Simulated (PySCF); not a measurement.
The calculation's input:

```
{"job": {"kind": "nmr", "xc": "PBE0", "basis": "pcSseg-1", "pop": false}, "charge": 0, "multiplicity": 1}
C     -2.280800     0.681800     0.223000
N     -1.012100     0.046300     0.018400
C     -0.731400    -1.225700    -0.313000
N      0.567400    -1.401700    -0.372700
C      1.056000    -0.186300    -0.060400
C      2.513900     0.121300    -0.014000
F      2.766700     1.264500     0.633300
F      3.216600    -0.837400     0.600200
F      3.038300     0.252800    -1.244500
N      0.125200     0.713600     0.179900
H     -2.128200     1.758000     0.177300
H     -2.982400     0.371700    -0.549900
H     -2.683200     0.420000     1.203400
H     -1.466700    -1.979400    -0.503000
```

Launched as:

```sh
OMP_NUM_THREADS=1 python probes_run.py task.json out
```

Geometry: GFN2-xTB, NEB image 0 of 0 to 8.

These are results of PySCF 2.14.0, PBE0/pcSseg-1, SCF density, gas phase, non-relativistic, not measurements.

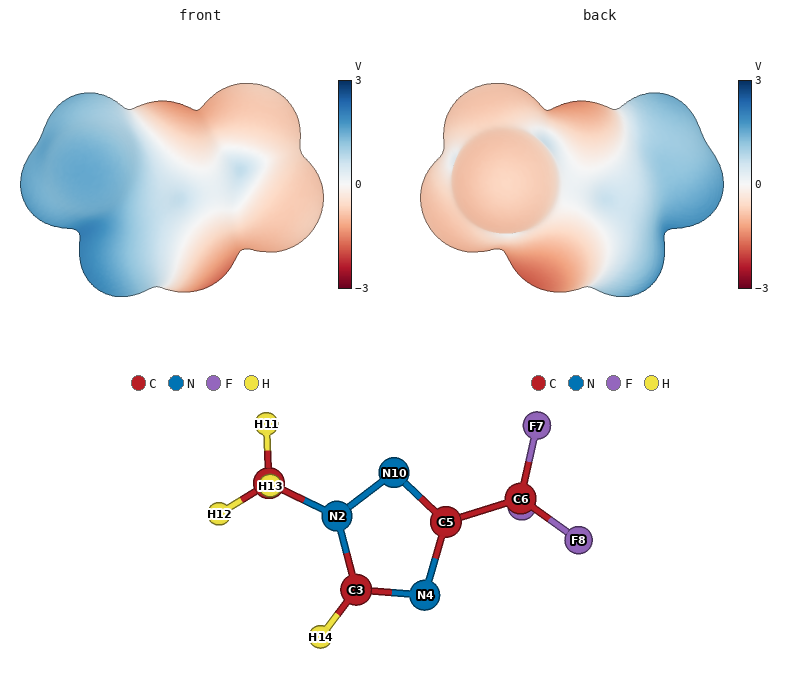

C₄H₄F₃N₃ (SMILES Cn1cnc(C(F)(F)F)n1). The molecular electrostatic potential painted on the density surface at 0.002 e/bohr³, seen from the front and from behind; the colour scale runs from red (negative) to blue (positive). The bare structure is drawn below in the same view.

Where is the surface potential most negative and most positive?

Answer. The most negative region (about −1.7 V) lies over N4, the most positive (about +2.0 V) over C1, C3 and H14. N4 is a likely acceptor of a hydrogen bond.

How polar is the molecule by this calculation?

Answer. Its dipole moment is 6.10 D.

Time and hardware: the PBE0/pcSseg-1 NMR shielding run behind this (14 atoms in its input) needed 23 s on one thread of AMD EPYC 9R14, with a peak memory of 0.83 GiB. The host was shared with other jobs, which can slow a run.
